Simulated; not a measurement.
## Molecular dynamics of C$_{3}$H$_{9}$ClO$_{3}$Si (part 1 of 3)

The run: molecular dynamics of C$_{3}$H$_{9}$ClO$_{3}$Si. Method and program: RKS PBE0/STO-3G.

It belongs to a series of runs on one base structure; here: dynamics from the start. Figures and captions count atoms from 1; the log counts them from 0 in places.

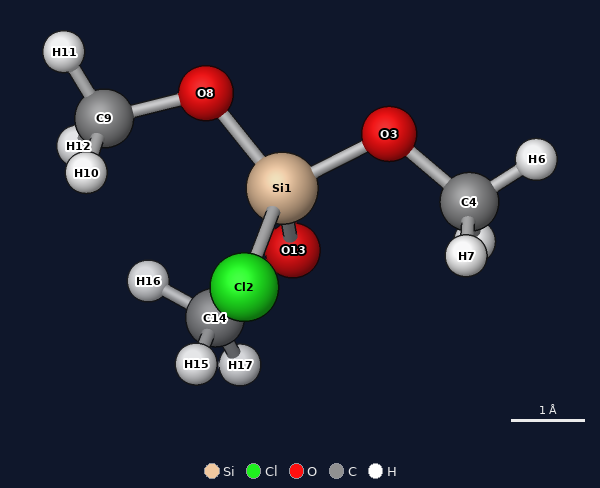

Fig. 1: The starting structure (ball-and-stick view, seen at a tilt; atoms are numbered from 1 in the order of the input).

The input:
```yaml
crystal:
  periodic: [false, false, false]
  atoms:
    - { symbol: Si, position_ang: [0.014516, -0.195543, -0.413166] }
    - { symbol: Cl, position_ang: [0.00237, 0.042575, 1.703952] }
    - { symbol: O, position_ang: [1.551521, -0.009086, -1.076371] }
    - { symbol: C, position_ang: [2.468737, -1.053969, -0.646815] }
    - { symbol: H, position_ang: [2.112289, -2.073464, -0.897696] }
    - { symbol: H, position_ang: [3.423287, -0.885473, -1.176525] }
    - { symbol: H, position_ang: [2.67367, -1.020615, 0.442871] }
    - { symbol: O, position_ang: [-0.827338, 1.071525, -1.142649] }
    - { symbol: C, position_ang: [-2.142092, 1.330486, -0.584229] }
    - { symbol: H, position_ang: [-2.139833, 1.40459, 0.521974] }
    - { symbol: H, position_ang: [-2.482377, 2.300893, -0.98868] }
    - { symbol: H, position_ang: [-2.890827, 0.566066, -0.876595] }
    - { symbol: O, position_ang: [-0.49207, -1.767738, -0.775625] }
    - { symbol: C, position_ang: [-1.676187, -2.223813, -0.072743] }
    - { symbol: H, position_ang: [-1.642265, -2.018342, 1.016144] }
    - { symbol: H, position_ang: [-2.61016, -1.782128, -0.476629] }
    - { symbol: H, position_ang: [-1.739442, -3.318563, -0.210818] }
basis:
  gaussian: { orbitals: STO-3G }
hamiltonian:
  xc: pbe0
md:
  timestep: 0.25
  n_steps: 300
  ensemble: nve
  temperature: 100.0
  initial_velocities: maxwell_boltzmann
  seed: 128091
```

Run on 1 thread of Arm Neoverse V1, 24 GiB of memory available, shared host.

Launched with:
```bash
dft run input.yaml --threads 1 --pin off --max-ram 2048MiB --backend cpu --events-out ev --progress --plain --runs-dir out
```

Log:
```
Engine: dft, aarch64-unknown-linux-gnu
Functional definition: PBE0
  parameter a = 0.25
  parameter kappa = 0.804
  parameter beta = 0.06672455060314922
  exchange = (1 - a)*pbe_x(kappa = kappa, mu = beta*pi^2/3) + a*exact_x
  correlation = pbe_c(beta = beta)
836 factors; integrals over basis functions are off by at most 1.3e-5 eV
mean field evaluation 1: about -29430.5078 eV, gradient 3.6e1 eV
mean field evaluation 2: about -29430.2426 eV, gradient 4.0e1 eV
mean field evaluation 4: about -29434.9074 eV, gradient 9.8e-1 eV
mean field evaluation 8: about -29434.8631 eV, gradient 3.1e-2 eV
mean field -29434.86305564 eV, -1081.7112656280 hartree, gradient 4.3e-5 eV, S^2 0.000000; 0 other end points of the search recorded, 0 dependent functions left out
the calculation of the forces begins
reference -29434.86307879 eV, -1081.7112664787 hartree; 41, 41 occupied and 16, 16 virtual orbitals, 836 factors
md step     0: t =     0.00 fs  T =   100.0 K  F+E_penalty+E_count = -29434.86305564 eV  E_kin = 0.193890 eV  conserved = -29434.66916564 eV  (24 SCF iters)
these checks for a lower state are left out or cut short: starts, cluster_reference, orbital_swaps, neighbouring_geometries, increment
836 factors; integrals over basis functions are off by at most 1.3e-5 eV
mean field evaluation 16: about -29434.9089 eV, gradient 2.9e-1 eV
mean field -29434.86221002 eV, -1081.7112345519 hartree, gradient 2.0e-5 eV, S^2 0.000000; 0 other end points of the search recorded, 0 dependent functions left out
the calculation of the forces begins
reference -29434.86223316 eV, -1081.7112354025 hartree; 41, 41 occupied and 16, 16 virtual orbitals, 836 factors
md step     1: t =     0.25 fs  T =    99.6 K  F+E_penalty+E_count = -29434.86221002 eV  E_kin = 0.193046 eV  conserved = -29434.66916381 eV  (20 SCF iters)
[... from here on the SCF iterations and repeated set-up lines of each step are left out, up to the last step ...]
md step     2: t =     0.50 fs  T =    98.3 K  F+E_penalty+E_count = -29434.85969769 eV  E_kin = 0.190541 eV  conserved = -29434.66915669 eV  (21 SCF iters)
md step     3: t =     0.75 fs  T =    96.2 K  F+E_penalty+E_count = -29434.85563542 eV  E_kin = 0.186491 eV  conserved = -29434.66914481 eV  (21 SCF iters)
md step     4: t =     1.00 fs  T =    93.4 K  F+E_penalty+E_count = -29434.85021541 eV  E_kin = 0.181086 eV  conserved = -29434.66912923 eV  (20 SCF iters)
md step     5: t =     1.25 fs  T =    90.0 K  F+E_penalty+E_count = -29434.84369016 eV  E_kin = 0.174579 eV  conserved = -29434.66911098 eV  (21 SCF iters)
md step     6: t =     1.50 fs  T =    86.3 K  F+E_penalty+E_count = -29434.83635359 eV  E_kin = 0.167262 eV  conserved = -29434.66909146 eV  (21 SCF iters)
md step     7: t =     1.75 fs  T =    82.2 K  F+E_penalty+E_count = -29434.82851879 eV  E_kin = 0.159447 eV  conserved = -29434.66907215 eV  (21 SCF iters)
md step     8: t =     2.00 fs  T =    78.1 K  F+E_penalty+E_count = -29434.82049499 eV  E_kin = 0.151441 eV  conserved = -29434.66905433 eV  (21 SCF iters)
md step     9: t =     2.25 fs  T =    74.0 K  F+E_penalty+E_count = -29434.81256644 eV  E_kin = 0.143527 eV  conserved = -29434.66903928 eV  (21 SCF iters)
md step    10: t =     2.50 fs  T =    70.1 K  F+E_penalty+E_count = -29434.80497388 eV  E_kin = 0.135946 eV  conserved = -29434.66902776 eV  (21 SCF iters)
md step    11: t =     2.75 fs  T =    66.5 K  F+E_penalty+E_count = -29434.79790180 eV  E_kin = 0.128882 eV  conserved = -29434.66902020 eV  (21 SCF iters)
md step    12: t =     3.00 fs  T =    63.2 K  F+E_penalty+E_count = -29434.79147126 eV  E_kin = 0.122455 eV  conserved = -29434.66901665 eV  (20 SCF iters)
md step    13: t =     3.25 fs  T =    60.2 K  F+E_penalty+E_count = -29434.78573929 eV  E_kin = 0.116723 eV  conserved = -29434.66901676 eV  (21 SCF iters)
md step    14: t =     3.50 fs  T =    57.6 K  F+E_penalty+E_count = -29434.78070444 eV  E_kin = 0.111685 eV  conserved = -29434.66901985 eV  (21 SCF iters)
md step    15: t =     3.75 fs  T =    55.3 K  F+E_penalty+E_count = -29434.77631760 eV  E_kin = 0.107293 eV  conserved = -29434.66902498 eV  (21 SCF iters)
md step    16: t =     4.00 fs  T =    53.4 K  F+E_penalty+E_count = -29434.77249687 eV  E_kin = 0.103466 eV  conserved = -29434.66903111 eV  (21 SCF iters)
md step    17: t =     4.25 fs  T =    51.6 K  F+E_penalty+E_count = -29434.76914441 eV  E_kin = 0.100107 eV  conserved = -29434.66903706 eV  (21 SCF iters)
md step    18: t =     4.50 fs  T =    50.1 K  F+E_penalty+E_count = -29434.76616431 eV  E_kin = 0.097122 eV  conserved = -29434.66904197 eV  (21 SCF iters)
md step    19: t =     4.75 fs  T =    48.7 K  F+E_penalty+E_count = -29434.76347829 eV  E_kin = 0.094433 eV  conserved = -29434.66904493 eV  (21 SCF iters)
md step    20: t =     5.00 fs  T =    47.4 K  F+E_penalty+E_count = -29434.76103923 eV  E_kin = 0.091994 eV  conserved = -29434.66904538 eV  (21 SCF iters)
md step    21: t =     5.25 fs  T =    46.3 K  F+E_penalty+E_count = -29434.75884034 eV  E_kin = 0.089797 eV  conserved = -29434.66904327 eV  (21 SCF iters)
md step    22: t =     5.50 fs  T =    45.3 K  F+E_penalty+E_count = -29434.75691831 eV  E_kin = 0.087880 eV  conserved = -29434.66903830 eV  (24 SCF iters)
md step    23: t =     5.75 fs  T =    44.5 K  F+E_penalty+E_count = -29434.75535285 eV  E_kin = 0.086322 eV  conserved = -29434.66903111 eV  (21 SCF iters)
md step    24: t =     6.00 fs  T =    44.0 K  F+E_penalty+E_count = -29434.75425883 eV  E_kin = 0.085236 eV  conserved = -29434.66902248 eV  (21 SCF iters)
md step    25: t =     6.25 fs  T =    43.7 K  F+E_penalty+E_count = -29434.75377426 eV  E_kin = 0.084761 eV  conserved = -29434.66901335 eV  (22 SCF iters)
md step    26: t =     6.50 fs  T =    43.9 K  F+E_penalty+E_count = -29434.75404454 eV  E_kin = 0.085040 eV  conserved = -29434.66900490 eV  (22 SCF iters)
md step    27: t =     6.75 fs  T =    44.5 K  F+E_penalty+E_count = -29434.75520400 eV  E_kin = 0.086206 eV  conserved = -29434.66899831 eV  (21 SCF iters)
md step    28: t =     7.00 fs  T =    45.6 K  F+E_penalty+E_count = -29434.75735701 eV  E_kin = 0.088362 eV  conserved = -29434.66899468 eV  (20 SCF iters)
md step    29: t =     7.25 fs  T =    47.2 K  F+E_penalty+E_count = -29434.76056064 eV  E_kin = 0.091566 eV  conserved = -29434.66899489 eV  (21 SCF iters)
md step    30: t =     7.50 fs  T =    49.4 K  F+E_penalty+E_count = -29434.76481062 eV  E_kin = 0.095811 eV  conserved = -29434.66899949 eV  (21 SCF iters)
md step    31: t =     7.75 fs  T =    52.1 K  F+E_penalty+E_count = -29434.77003285 eV  E_kin = 0.101024 eV  conserved = -29434.66900879 eV  (20 SCF iters)
md step    32: t =     8.00 fs  T =    55.2 K  F+E_penalty+E_count = -29434.77608047 eV  E_kin = 0.107058 eV  conserved = -29434.66902219 eV  (21 SCF iters)
md step    33: t =     8.25 fs  T =    58.6 K  F+E_penalty+E_count = -29434.78273958 eV  E_kin = 0.113700 eV  conserved = -29434.66903910 eV  (20 SCF iters)
md step    34: t =     8.50 fs  T =    62.2 K  F+E_penalty+E_count = -29434.78974035 eV  E_kin = 0.120682 eV  conserved = -29434.66905841 eV  (20 SCF iters)
md step    35: t =     8.75 fs  T =    65.9 K  F+E_penalty+E_count = -29434.79677490 eV  E_kin = 0.127696 eV  conserved = -29434.66907877 eV  (20 SCF iters)
md step    36: t =     9.00 fs  T =    69.3 K  F+E_penalty+E_count = -29434.80351922 eV  E_kin = 0.134421 eV  conserved = -29434.66909859 eV  (21 SCF iters)
md step    37: t =     9.25 fs  T =    72.5 K  F+E_penalty+E_count = -29434.80965766 eV  E_kin = 0.140541 eV  conserved = -29434.66911638 eV  (21 SCF iters)
md step    38: t =     9.50 fs  T =    75.2 K  F+E_penalty+E_count = -29434.81490694 eV  E_kin = 0.145776 eV  conserved = -29434.66913078 eV  (21 SCF iters)
md step    39: t =     9.75 fs  T =    77.3 K  F+E_penalty+E_count = -29434.81903772 eV  E_kin = 0.149897 eV  conserved = -29434.66914061 eV  (20 SCF iters)
md step    40: t =    10.00 fs  T =    78.8 K  F+E_penalty+E_count = -29434.82189197 eV  E_kin = 0.152747 eV  conserved = -29434.66914541 eV  (21 SCF iters)
md step    41: t =    10.25 fs  T =    79.6 K  F+E_penalty+E_count = -29434.82339311 eV  E_kin = 0.154248 eV  conserved = -29434.66914485 eV  (20 SCF iters)
md step    42: t =    10.50 fs  T =    79.6 K  F+E_penalty+E_count = -29434.82354987 eV  E_kin = 0.154411 eV  conserved = -29434.66913915 eV  (20 SCF iters)
md step    43: t =    10.75 fs  T =    79.1 K  F+E_penalty+E_count = -29434.82245239 eV  E_kin = 0.153323 eV  conserved = -29434.66912906 eV  (20 SCF iters)
md step    44: t =    11.00 fs  T =    78.0 K  F+E_penalty+E_count = -29434.82026116 eV  E_kin = 0.151146 eV  conserved = -29434.66911560 eV  (21 SCF iters)
md step    45: t =    11.25 fs  T =    76.4 K  F+E_penalty+E_count = -29434.81719058 eV  E_kin = 0.148091 eV  conserved = -29434.66910004 eV  (21 SCF iters)
md step    46: t =    11.50 fs  T =    74.5 K  F+E_penalty+E_count = -29434.81348830 eV  E_kin = 0.144405 eV  conserved = -29434.66908367 eV  (25 SCF iters)
md step    47: t =    11.75 fs  T =    72.4 K  F+E_penalty+E_count = -29434.80941335 eV  E_kin = 0.140345 eV  conserved = -29434.66906814 eV  (21 SCF iters)
md step    48: t =    12.00 fs  T =    70.2 K  F+E_penalty+E_count = -29434.80521335 eV  E_kin = 0.136159 eV  conserved = -29434.66905452 eV  (21 SCF iters)
md step    49: t =    12.25 fs  T =    68.1 K  F+E_penalty+E_count = -29434.80110553 eV  E_kin = 0.132062 eV  conserved = -29434.66904375 eV  (21 SCF iters)
md step    50: t =    12.50 fs  T =    66.1 K  F+E_penalty+E_count = -29434.79726133 eV  E_kin = 0.128225 eV  conserved = -29434.66903652 eV  (20 SCF iters)
md step    51: t =    12.75 fs  T =    64.3 K  F+E_penalty+E_count = -29434.79379638 eV  E_kin = 0.124763 eV  conserved = -29434.66903303 eV  (20 SCF iters)
md step    52: t =    13.00 fs  T =    62.8 K  F+E_penalty+E_count = -29434.79076677 eV  E_kin = 0.121734 eV  conserved = -29434.66903313 eV  (20 SCF iters)
md step    53: t =    13.25 fs  T =    61.4 K  F+E_penalty+E_count = -29434.78817129 eV  E_kin = 0.119135 eV  conserved = -29434.66903633 eV  (21 SCF iters)
md step    54: t =    13.50 fs  T =    60.3 K  F+E_penalty+E_count = -29434.78595917 eV  E_kin = 0.116917 eV  conserved = -29434.66904204 eV  (21 SCF iters)
md step    55: t =    13.75 fs  T =    59.3 K  F+E_penalty+E_count = -29434.78404144 eV  E_kin = 0.114992 eV  conserved = -29434.66904901 eV  (21 SCF iters)
md step    56: t =    14.00 fs  T =    58.4 K  F+E_penalty+E_count = -29434.78230681 eV  E_kin = 0.113250 eV  conserved = -29434.66905637 eV  (21 SCF iters)
md step    57: t =    14.25 fs  T =    57.5 K  F+E_penalty+E_count = -29434.78063740 eV  E_kin = 0.111574 eV  conserved = -29434.66906313 eV  (21 SCF iters)
md step    58: t =    14.50 fs  T =    56.7 K  F+E_penalty+E_count = -29434.77892510 eV  E_kin = 0.109857 eV  conserved = -29434.66906837 eV  (21 SCF iters)
md step    59: t =    14.75 fs  T =    55.7 K  F+E_penalty+E_count = -29434.77708609 eV  E_kin = 0.108015 eV  conserved = -29434.66907134 eV  (21 SCF iters)
md step    60: t =    15.00 fs  T =    54.7 K  F+E_penalty+E_count = -29434.77507266 eV  E_kin = 0.106001 eV  conserved = -29434.66907155 eV  (21 SCF iters)
md step    61: t =    15.25 fs  T =    53.5 K  F+E_penalty+E_count = -29434.77288098 eV  E_kin = 0.103812 eV  conserved = -29434.66906883 eV  (20 SCF iters)
md step    62: t =    15.50 fs  T =    52.3 K  F+E_penalty+E_count = -29434.77055423 eV  E_kin = 0.101491 eV  conserved = -29434.66906326 eV  (21 SCF iters)
md step    63: t =    15.75 fs  T =    51.1 K  F+E_penalty+E_count = -29434.76818087 eV  E_kin = 0.099126 eV  conserved = -29434.66905529 eV  (21 SCF iters)
md step    64: t =    16.00 fs  T =    49.9 K  F+E_penalty+E_count = -29434.76588776 eV  E_kin = 0.096842 eV  conserved = -29434.66904561 eV  (21 SCF iters)
md step    65: t =    16.25 fs  T =    48.9 K  F+E_penalty+E_count = -29434.76382886 eV  E_kin = 0.094794 eV  conserved = -29434.66903516 eV  (21 SCF iters)
md step    66: t =    16.50 fs  T =    48.0 K  F+E_penalty+E_count = -29434.76217028 eV  E_kin = 0.093145 eV  conserved = -29434.66902504 eV  (21 SCF iters)
md step    67: t =    16.75 fs  T =    47.5 K  F+E_penalty+E_count = -29434.76107285 eV  E_kin = 0.092056 eV  conserved = -29434.66901637 eV  (20 SCF iters)
md step    68: t =    17.00 fs  T =    47.3 K  F+E_penalty+E_count = -29434.76067417 eV  E_kin = 0.091664 eV  conserved = -29434.66901036 eV  (20 SCF iters)
md step    69: t =    17.25 fs  T =    47.5 K  F+E_penalty+E_count = -29434.76107111 eV  E_kin = 0.092063 eV  conserved = -29434.66900765 eV  (21 SCF iters)
md step    70: t =    17.50 fs  T =    48.1 K  F+E_penalty+E_count = -29434.76230649 eV  E_kin = 0.093298 eV  conserved = -29434.66900894 eV  (21 SCF iters)
md step    71: t =    17.75 fs  T =    49.2 K  F+E_penalty+E_count = -29434.76435902 eV  E_kin = 0.095345 eV  conserved = -29434.66901427 eV  (24 SCF iters)
md step    72: t =    18.00 fs  T =    50.6 K  F+E_penalty+E_count = -29434.76714072 eV  E_kin = 0.098117 eV  conserved = -29434.66902388 eV  (21 SCF iters)
md step    73: t =    18.25 fs  T =    52.3 K  F+E_penalty+E_count = -29434.77049867 eV  E_kin = 0.101462 eV  conserved = -29434.66903683 eV  (21 SCF iters)
md step    74: t =    18.50 fs  T =    54.2 K  F+E_penalty+E_count = -29434.77422600 eV  E_kin = 0.105174 eV  conserved = -29434.66905237 eV  (21 SCF iters)
md step    75: t =    18.75 fs  T =    56.2 K  F+E_penalty+E_count = -29434.77807652 eV  E_kin = 0.109007 eV  conserved = -29434.66906914 eV  (21 SCF iters)
md step    76: t =    19.00 fs  T =    58.1 K  F+E_penalty+E_count = -29434.78178501 eV  E_kin = 0.112699 eV  conserved = -29434.66908573 eV  (21 SCF iters)
md step    77: t =    19.25 fs  T =    59.8 K  F+E_penalty+E_count = -29434.78508943 eV  E_kin = 0.115989 eV  conserved = -29434.66910072 eV  (21 SCF iters)
md step    78: t =    19.50 fs  T =    61.2 K  F+E_penalty+E_count = -29434.78775316 eV  E_kin = 0.118640 eV  conserved = -29434.66911273 eV  (21 SCF iters)
md step    79: t =    19.75 fs  T =    62.1 K  F+E_penalty+E_count = -29434.78958578 eV  E_kin = 0.120465 eV  conserved = -29434.66912096 eV  (21 SCF iters)
md step    80: t =    20.00 fs  T =    62.6 K  F+E_penalty+E_count = -29434.79045835 eV  E_kin = 0.121334 eV  conserved = -29434.66912465 eV  (21 SCF iters)
md step    81: t =    20.25 fs  T =    62.5 K  F+E_penalty+E_count = -29434.79031414 eV  E_kin = 0.121191 eV  conserved = -29434.66912357 eV  (21 SCF iters)
md step    82: t =    20.50 fs  T =    61.9 K  F+E_penalty+E_count = -29434.78917194 eV  E_kin = 0.120054 eV  conserved = -29434.66911797 eV  (21 SCF iters)
md step    83: t =    20.75 fs  T =    60.9 K  F+E_penalty+E_count = -29434.78712247 eV  E_kin = 0.118014 eV  conserved = -29434.66910848 eV  (21 SCF iters)
md step    84: t =    21.00 fs  T =    59.4 K  F+E_penalty+E_count = -29434.78431832 eV  E_kin = 0.115222 eV  conserved = -29434.66909604 eV  (21 SCF iters)
md step    85: t =    21.25 fs  T =    57.7 K  F+E_penalty+E_count = -29434.78095873 eV  E_kin = 0.111877 eV  conserved = -29434.66908186 eV  (21 SCF iters)
md step    86: t =    21.50 fs  T =    55.8 K  F+E_penalty+E_count = -29434.77727070 eV  E_kin = 0.108204 eV  conserved = -29434.66906720 eV  (21 SCF iters)
md step    87: t =    21.75 fs  T =    53.9 K  F+E_penalty+E_count = -29434.77348869 eV  E_kin = 0.104435 eV  conserved = -29434.66905332 eV  (21 SCF iters)
md step    88: t =    22.00 fs  T =    52.0 K  F+E_penalty+E_count = -29434.76983486 eV  E_kin = 0.100794 eV  conserved = -29434.66904129 eV  (20 SCF iters)
md step    89: t =    22.25 fs  T =    50.3 K  F+E_penalty+E_count = -29434.76650180 eV  E_kin = 0.097470 eV  conserved = -29434.66903196 eV  (21 SCF iters)
md step    90: t =    22.50 fs  T =    48.8 K  F+E_penalty+E_count = -29434.76363913 eV  E_kin = 0.094613 eV  conserved = -29434.66902575 eV  (21 SCF iters)
md step    91: t =    22.75 fs  T =    47.6 K  F+E_penalty+E_count = -29434.76134556 eV  E_kin = 0.092323 eV  conserved = -29434.66902302 eV  (21 SCF iters)
md step    92: t =    23.00 fs  T =    46.7 K  F+E_penalty+E_count = -29434.75966547 eV  E_kin = 0.090642 eV  conserved = -29434.66902356 eV  (20 SCF iters)
md step    93: t =    23.25 fs  T =    46.2 K  F+E_penalty+E_count = -29434.75859128 eV  E_kin = 0.089564 eV  conserved = -29434.66902685 eV  (21 SCF iters)
md step    94: t =    23.50 fs  T =    45.9 K  F+E_penalty+E_count = -29434.75807048 eV  E_kin = 0.089038 eV  conserved = -29434.66903228 eV  (24 SCF iters)
md step    95: t =    23.75 fs  T =    45.9 K  F+E_penalty+E_count = -29434.75801565 eV  E_kin = 0.088977 eV  conserved = -29434.66903893 eV  (21 SCF iters)
md step    96: t =    24.00 fs  T =    46.0 K  F+E_penalty+E_count = -29434.75831775 eV  E_kin = 0.089271 eV  conserved = -29434.66904626 eV  (21 SCF iters)
md step    97: t =    24.25 fs  T =    46.3 K  F+E_penalty+E_count = -29434.75885902 eV  E_kin = 0.089806 eV  conserved = -29434.66905327 eV  (21 SCF iters)
md step    98: t =    24.50 fs  T =    46.7 K  F+E_penalty+E_count = -29434.75952708 eV  E_kin = 0.090468 eV  conserved = -29434.66905917 eV  (21 SCF iters)
md step    99: t =    24.75 fs  T =    47.0 K  F+E_penalty+E_count = -29434.76022718 eV  E_kin = 0.091164 eV  conserved = -29434.66906335 eV  (21 SCF iters)
md step   100: t =    25.00 fs  T =    47.4 K  F+E_penalty+E_count = -29434.76089308 eV  E_kin = 0.091827 eV  conserved = -29434.66906653 eV  (21 SCF iters)
md step   101: t =    25.25 fs  T =    47.7 K  F+E_penalty+E_count = -29434.76148930 eV  E_kin = 0.092423 eV  conserved = -29434.66906625 eV  (20 SCF iters)
md step   102: t =    25.50 fs  T =    47.9 K  F+E_penalty+E_count = -29434.76202092 eV  E_kin = 0.092957 eV  conserved = -29434.66906372 eV  (21 SCF iters)
md step   103: t =    25.75 fs  T =    48.2 K  F+E_penalty+E_count = -29434.76252776 eV  E_kin = 0.093469 eV  conserved = -29434.66905920 eV  (21 SCF iters)
md step   104: t =    26.00 fs  T =    48.5 K  F+E_penalty+E_count = -29434.76308055 eV  E_kin = 0.094027 eV  conserved = -29434.66905338 eV  (21 SCF iters)
md step   105: t =    26.25 fs  T =    48.9 K  F+E_penalty+E_count = -29434.76377144 eV  E_kin = 0.094724 eV  conserved = -29434.66904694 eV  (21 SCF iters)
md step   106: t =    26.50 fs  T =    49.3 K  F+E_penalty+E_count = -29434.76470211 eV  E_kin = 0.095661 eV  conserved = -29434.66904080 eV  (20 SCF iters)
md step   107: t =    26.75 fs  T =    50.0 K  F+E_penalty+E_count = -29434.76596945 eV  E_kin = 0.096934 eV  conserved = -29434.66903588 eV  (21 SCF iters)
md step   108: t =    27.00 fs  T =    50.9 K  F+E_penalty+E_count = -29434.76765075 eV  E_kin = 0.098618 eV  conserved = -29434.66903305 eV  (21 SCF iters)
md step   109: t =    27.25 fs  T =    52.0 K  F+E_penalty+E_count = -29434.76978977 eV  E_kin = 0.100757 eV  conserved = -29434.66903300 eV  (21 SCF iters)
```

Cost: the PBE0/STO-3G dynamics run behind this (17 atoms in its input) took 28 min on one thread of Arm Neoverse V1. The machine was shared with other jobs. The program was a development build.
